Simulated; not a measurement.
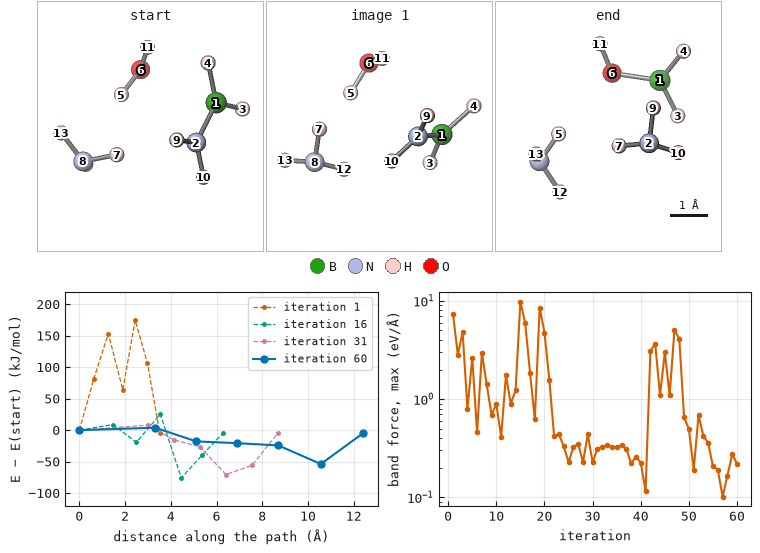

A search for the minimum-energy path of BN$_{2}$H$_{9}$O by the nudged elastic band. Images are numbered from 0 (start) to 6 (end). The plot follows the band through its iterations. Style: ball-and-stick. Shown at a tilt.

All numbers below come from RKS B3LYP/def2-SVP. Set-up: 5 movable images; climbing image; force threshold 0.03 eV/Å; iteration limit 60; starting path through a guess of the saddle point.

> Did the band converge, and can the barrier be trusted?

The result isn't final. The band hadn't converged when the run stopped after 60 iterations. The largest component of the band force went from 7.3 to 0.22 eV/Å. The barrier read from it is provisional, though the highest image hardly moved in the last two iterations. The first iteration put the highest image at 174.8 kJ/mol. Relative to the start the highest point is image 1 at +4.0 kJ/mol and the end lies at −4.4 kJ/mol, but the profile dips to −53.7 kJ/mol at image 5 on the way, so there may be an intermediate minimum, or an end is no minimum.

Timing: the B3LYP/def2-SVP path search behind this (13 atoms in its input) lasted 11 min of wall time on 2 threads of Arm Neoverse V1, with a peak memory of 0.2 GiB. The host was shared, so the time is rough. The program was a development build.
